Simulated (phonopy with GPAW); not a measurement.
# PbO₂: zone-centre modes as displacements

A single layer of PbO₂ with a hexagonal cell, 2.1 Å from its lowest to its highest nuclei. The arrows show how the atoms move in one of the vibrations at the zone centre; half a period later all arrows turn round. Modes computed with LDA in GPAW and phonopy by finite displacements in a 1 × 1 × 1 supercell (9 × 9 × 1 k-points for the unit cell).

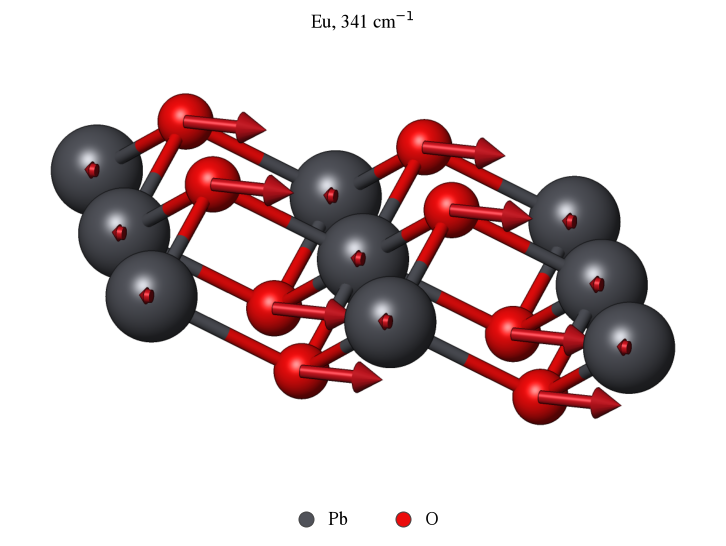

The Eu mode at 341 cm⁻¹ is twofold, so the motion can also point elsewhere; in it O has 87 % of the kinetic energy.

The run (GPAW, forces on displaced supercells, LDA, PbO2, 3 atoms, k-mesh 9×9×1, supercell 1×1×1) took 3.6 min on 2 MPI ranks of Arm Neoverse N1, shared host.
